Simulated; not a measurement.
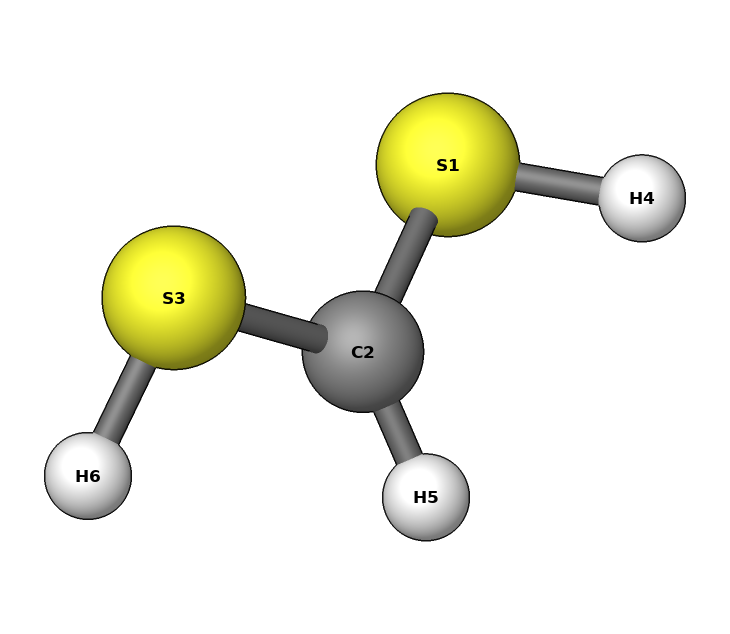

The questions are on Mulliken charges. State: neutral, doublet. Computed geometry: PBE0-D4/def2-TZVP optimisation. No frequency run is at hand to confirm it as a minimum. Method: UKS PBE0-D4/def2-TZVP.

### Which atom carries the highest charge (most positive or least negative)?

H5 (0.16 e).

### And the lowest?

C2 (−0.22 e).

List the Mulliken charges.

| atom | value (e) |
| --- | --- |
| S1 | −0.13 |
| C2 | −0.22 |
| S3 | −0.11 |
| H4 | 0.15 |
| H5 | 0.16 |
| H6 | 0.15 |

Mulliken values depend strongly on the basis set and can even reverse the polarity of a bond.

The PBE0-D4/def2-TZVP relaxation behind this (6 atoms in its input) needed 83 s of wall time on 2 threads of Arm Neoverse V1. The host was shared, so the time is rough. The program was a development build.
